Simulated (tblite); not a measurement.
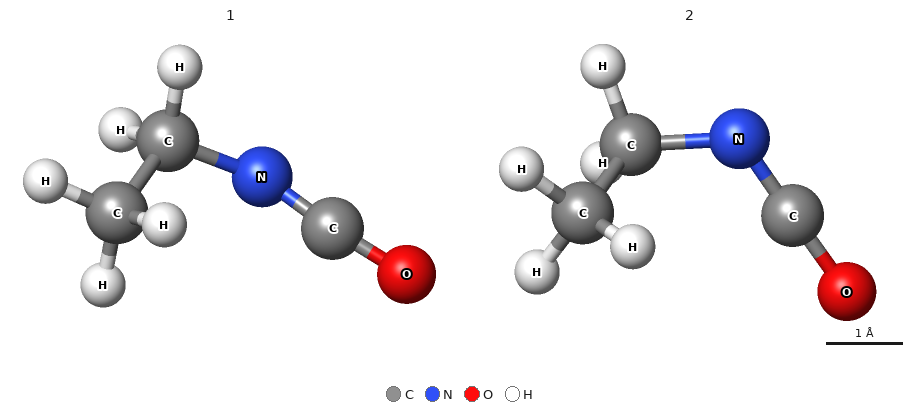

Two geometries of C$_{3}$H$_{5}$NO, drawn at one scale. One is the start of a relaxation, the other its converged end. A ball-and-stick model, seen at a tilt.

All numbers below come from GFN2-xTB geometry optimisation, gas phase (tblite 0.8.0). 

Q: Which one is relaxed?

A: Structure 1 is the relaxed one. The N atom moves most after the best rigid fit: 0.77 Å. By element the largest moves are N 0.77 Å, H 0.56 Å, O 0.40 Å, C 0.18 Å. Some distances before and after: C–O 1.259 → 1.160 Å, C–N 1.262 → 1.186 Å, C–H 1.139 → 1.087 Å, C–C 1.495 → 1.525 Å. Among the angles between lasting bonds that change: C–N–C 120.2° → 145.6°, N–C–O 179.1° → 169.5°, N–C–H 114.3° → 106.7°. Among other motions, groups turn about C–N by about 85°, C–C by about 50°. After 66 geometry steps the energy has fallen by 1.196 eV.

Time and hardware: the GFN2-xTB geometry optimisation behind this (10 atoms in its input) took 0.21 s of wall time on one thread of Arm Neoverse V1, with a peak memory of 0.18 GiB. The host was shared, so the time is rough.
